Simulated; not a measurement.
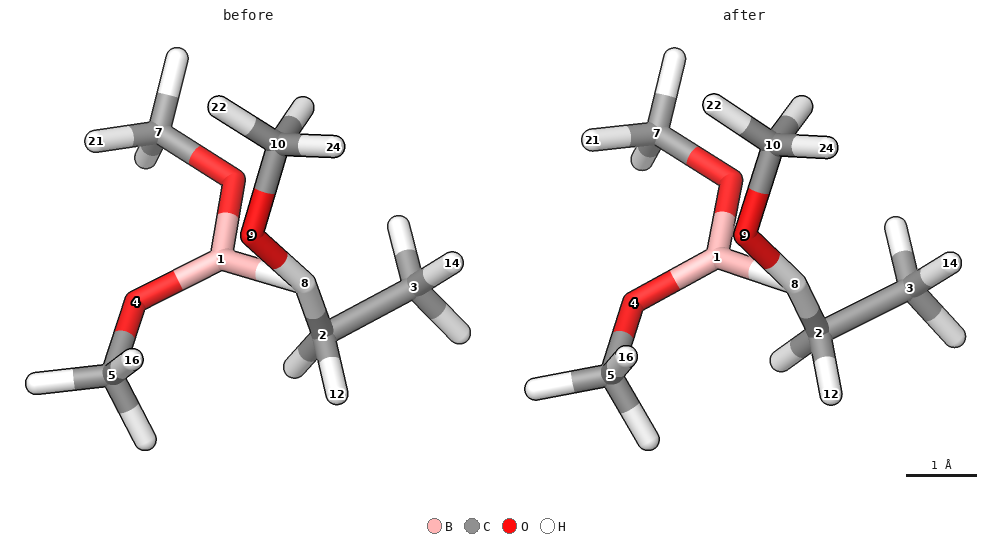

The structure of C5H15BO3 before (left) and after (right) a constrained relaxation, at one scale.

The picture is a stick view, seen face on.

The reaction that was planned forms B1–O9, C2–H8 and breaks B1–C2, H8–O9 (atoms numbered from 1 in input order).

Level of theory: RKS PBE0-D4/def2-SVP.

The input:
```yaml
crystal:
  periodic: [false, false, false]
  atoms:
    - {symbol: B, position_ang: [-0.022200, 0.195100, -0.407300]}
    - {symbol: C, position_ang: [1.628500, -0.293700, 0.293500]}
    - {symbol: C, position_ang: [1.877900, 0.084000, 1.757100]}
    - {symbol: O, position_ang: [-0.115200, 0.216900, -1.781200]}
    - {symbol: C, position_ang: [0.167600, -0.899600, -2.583700]}
    - {symbol: O, position_ang: [-0.478700, 1.286500, 0.307300]}
    - {symbol: C, position_ang: [-1.285700, 2.269700, -0.298900]}
    - {symbol: H, position_ang: [0.435100, -0.998400, 0.485300]}
    - {symbol: O, position_ang: [-0.782600, -1.262200, 0.207600]}
    - {symbol: C, position_ang: [-1.741600, -1.112700, 1.221000]}
    - {symbol: H, position_ang: [2.171100, 0.418600, -0.332400]}
    - {symbol: H, position_ang: [2.082900, -1.262900, 0.056400]}
    - {symbol: H, position_ang: [1.373300, 1.018700, 1.983700]}
    - {symbol: H, position_ang: [1.503500, -0.677700, 2.438300]}
    - {symbol: H, position_ang: [2.943200, 0.213700, 1.959300]}
    - {symbol: H, position_ang: [-0.302500, -1.798600, -2.179200]}
    - {symbol: H, position_ang: [1.247700, -1.062000, -2.655600]}
    - {symbol: H, position_ang: [-0.228900, -0.694200, -3.579500]}
    - {symbol: H, position_ang: [-1.954200, 2.667600, 0.465600]}
    - {symbol: H, position_ang: [-0.657300, 3.075400, -0.685200]}
    - {symbol: H, position_ang: [-1.865000, 1.853400, -1.122600]}
    - {symbol: H, position_ang: [-2.738800, -1.115300, 0.773900]}
    - {symbol: H, position_ang: [-1.599600, -0.171300, 1.758900]}
    - {symbol: H, position_ang: [-1.658700, -1.951000, 1.917800]}
basis:
  gaussian: {orbitals: def2-SVP}
hamiltonian: {xc: pbe0, dispersion: d4}
relax: {f_tol: 0.08, max_steps: 120, escape_saddle: false, constraints: [{distance: [0, 8]}, {distance: [1, 7]}, {distance: [0, 1]}, {distance: [7, 8]}]}
```

Command:
```bash
dft run in.yaml --threads 4 --pin off --events-out ev --progress --plain --max-ram 66560MiB --backend cpu
```

> What changed between the two?

Over 3 geometry steps the energy falls by 0.102 eV. The largest force component left free by the constraints goes from 0.63 to 0.045 eV/Å. H11 moves most after the best rigid fit: 0.17 Å. Largest moves by element: H 0.17 Å, C 0.06 Å, O 0.05 Å, B 0.03 Å. Some distances before and after: B1–H8 1.559 → 1.495 Å, C5–H17 1.095 → 1.107 Å, C10–H22 1.093 → 1.104 Å, C2–C3 1.532 → 1.522 Å. Bond angles that change, for instance: H8–C2–H11 146.2° → 135.0°, C3–C2–H8 97.6° → 103.3°, C2–H8–O9 152.6° → 157.7°. The run took of the order of 110 core-seconds on a shared host.
